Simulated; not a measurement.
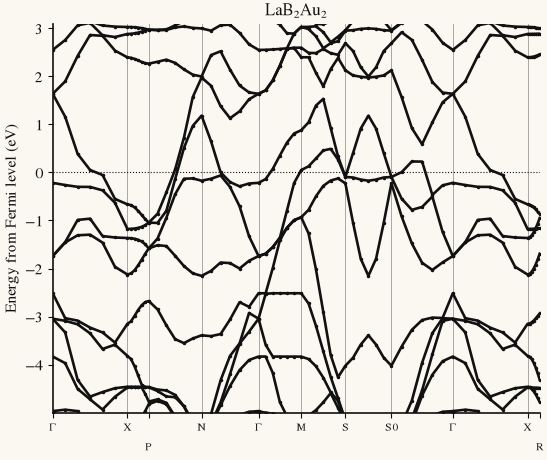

(Drawn from a calculation with the program.)

Band structure. Energies are counted from the Fermi level. The path runs straight from each named point to the next. The path has few k points, so lines between them are rough.

Question: Which Bravais lattice do the labels of the path belong to?

Answer: A body-centred tetragonal lattice: the path Γ–X–P–N–Γ–M–S–S0–Γ–X–R runs through the special points of its Brillouin zone.

This input was run:

```
crystal:
  lattice:
    - [0.0, 3.948201, 0.0]
    - [3.948201, 0.0, 0.0]
    - [1.9741, 1.9741, -4.890437]
  atoms:
    - { symbol: Au, position: [0.75, 0.25, 0.5] }
    - { symbol: Au, position: [0.25, 0.75, 0.5] }
    - { symbol: B, position: [0.378, 0.378, 0.244] }
    - { symbol: B, position: [0.622, 0.622, 0.756] }
    - { symbol: La, position: [0.0, 0.0, 0.0] }
  symmetry: { tolerance: 0.0003 }
kpoints:
  mp_grid: { grid: [9, 9, 9], shift: [0, 0, 0] }
  band_path:
    path:
      - [0.0, 0.0, 0.0]
      - [0.5, 0.5, 0.5]
      - [0.5, 0.5, 0.25]
      - [0.0, 0.5, 0.0]
      - [0.0, 0.0, 0.0]
      - [0.0, 0.0, -0.5]
      - [0.0, 0.4185271, -0.29073645]
      - [0.0, 0.5814729, 0.29073645]
      - [0.0, 0.0, 0.0]
      - [0.5, 0.5, 0.5]
      - [0.4185271, 0.5814729, 0.5]
    npoints: 6
magnetization:
  spin_polarized: false
scf:
  occupations: { method: fermi_dirac }
  lower_state_search: "off"
  max_iter: 200
hamiltonian:
  pseudopotentials: { kind: paw }
  xc: r2scan
basis:
  ecutwfc: 500
  fft_grid_basis: typed
output:
  forces: true
  stress: true
  eigenvalues: true
  bader: true
  populations: true
  elf: true
  write_potential: true
  volumetric_format: npy
  dos:
    e_range: [-12, 8]
    de: 0.05
    projected: { site_lists: { Au: [Au], B: [B], La: [La] } }
checkpoint:
  read: saved_state
```

Question: Is there a gap at the Fermi level?

Answer: A metal: bands cross the Fermi level along this path.

The structure was built from a prototype or by substitution, so it need not be a known phase. The atoms aren't at rest in this cell (largest force 1.1 eV/Å), so the relaxed material can differ. The cell is at 12 GPa in this functional. Spin-orbit coupling is left out, which matters for Au.

The run behind this (5 atoms in its input) took 92 s (wall time) on one thread (processor not recorded). The program was a development build.
